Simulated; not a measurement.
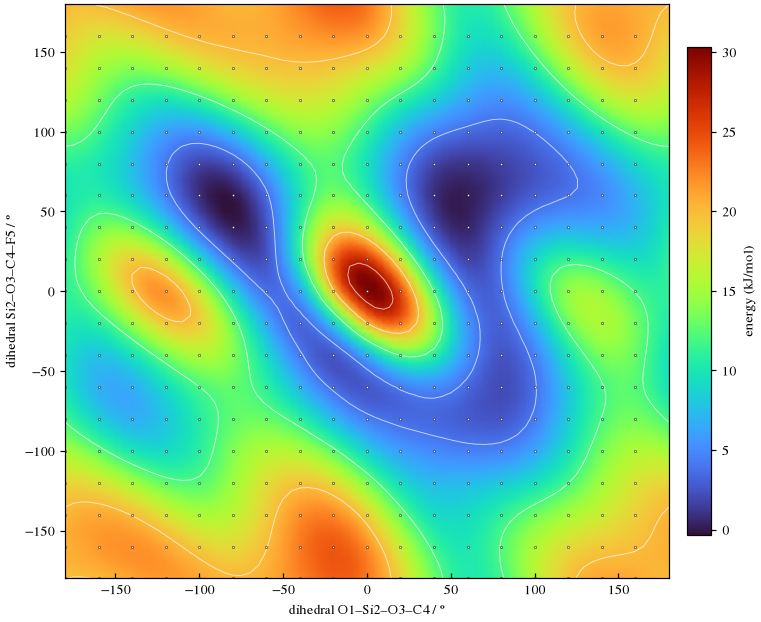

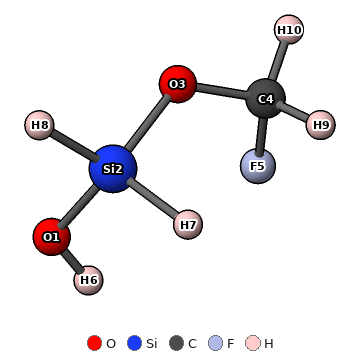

Energy landscape of CH5FO2Si, SMILES O[SiH2]OCF. Coordinates scanned: (1) dihedral O1–Si2–O3–C4; (2) dihedral Si2–O3–C4–F5. Nothing is relaxed (all other coordinates rigid). The grid has 18 × 18 points. Points are written as (first, second). All energies are given in kJ/mol relative to the relaxed molecule at the same level. Level of theory: RKS PBE0-D4/def2-SVP.

Drawn: a smooth colour map with a few white contour lines, dots at the grid points. Between grid points the surface is interpolated. The second picture is the structure at the lowest point.

> Describe this landscape.

The lowest grid point is at (−80°, 60°), −0.07 kJ/mol from the relaxed molecule at the same level. There are further wells near (60°, 60°) (0.22 kJ/mol above the lowest at that grid point); (80°, −60°) (2.2 kJ/mol above the lowest at that grid point); (−20°, −40°) (2.7 kJ/mol above the lowest at that grid point). The highest grid point, (0°, 0°), lies 30.4 kJ/mol above the lowest. On the interpolated surface the easiest way out of the lowest well to the well at about (−20°, −45°) passes a barrier of about 4 kJ/mol, counted from the interpolated bottom of the well. Round the minimum the valley is somewhat tilted: raising dihedral O1–Si2–O3–C4 shifts the best value of dihedral Si2–O3–C4–F5 downwards (coupling k₁₂/√(k₁₁k₂₂) about 0.5).

Grid values (kJ/mol):

```csv
"dihedral Si2–O3–C4–F5 ↓, dihedral O1–Si2–O3–C4 →",−160,−120,−80,−40,0,40,80,120,160
140,15.2,14.9,18.5,19.6,17.8,11.8,7.7,15.4,19.7
100,11.6,6.1,7.9,14.0,11.2,4.7,3.2,6.5,12.7
60,10.6,4.7,−0.1,9.9,10.9,0.9,1.5,4.0,7.1
20,15.3,16.4,3.5,10.6,26.5,6.2,3.9,11.2,9.4
−20,10.8,19.2,13.0,3.3,19.9,14.7,3.1,12.9,13.3
−60,6.9,9.3,12.8,7.2,2.6,5.1,2.1,8.1,12.4
−100,12.7,9.2,13.7,15.4,8.5,5.0,4.7,9.6,15.5
−140,20.9,17.4,16.1,22.0,18.7,9.4,10.9,15.0,18.7
−180,20.1,21.6,20.2,22.5,23.0,13.1,11.7,19.4,20.7
```

The table holds every second grid line.

The input of one point:

```yaml
crystal:
  periodic: [false, false, false]
  atoms:
    - { symbol: O, position_ang: [-1.936341, -0.178672, -0.020544] }
    - { symbol: Si, position_ang: [-0.728071, 0.956753, -0.046242] }
    - { symbol: O, position_ang: [0.722007, 0.309561, 0.491972] }
    - { symbol: C, position_ang: [1.076205, 0.120681, 1.802389] }
    - { symbol: F, position_ang: [0.198359, -0.719154, 2.427501] }
    - { symbol: H, position_ang: [-2.251084, -0.467919, 0.84076] }
    - { symbol: H, position_ang: [-0.973625, 2.068678, 0.909286] }
    - { symbol: H, position_ang: [-0.637789, 1.413103, -1.452002] }
    - { symbol: H, position_ang: [1.074408, 1.073499, 2.36511] }
    - { symbol: H, position_ang: [2.077161, -0.341681, 1.8304] }
basis:
  gaussian: { orbitals: def2-SVP }
hamiltonian:
  xc: pbe0
  dispersion: d4
output:
  forces: true
```

Time for the 324 points that were run: 25 min on 1 thread of Arm Neoverse V2, with other jobs on the host.
